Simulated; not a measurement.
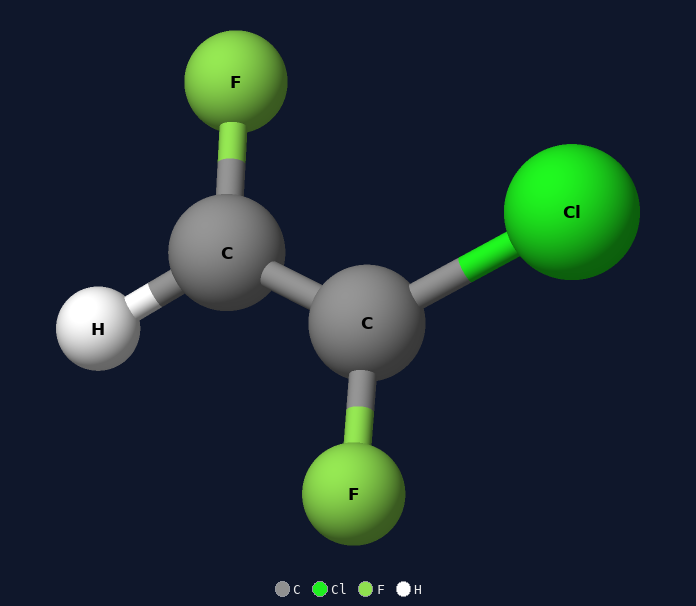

Simulated data, not a measurement (program: the program).

A ball-and-stick model of a molecule. Every bond is drawn as one stick, whatever its order.

What does the picture show?

The molecule is C₂HClF₂. The point group is Cs. All atoms lie on one plane. Coordination: 2 C trigonal planar.

Run time: the PBE0-D4/def2-TZVP relaxation behind this (6 atoms in its input) needed 12 s of wall time on 4 threads of virtual AMD Turin. The host was shared, so the time is rough. The program was a development build.
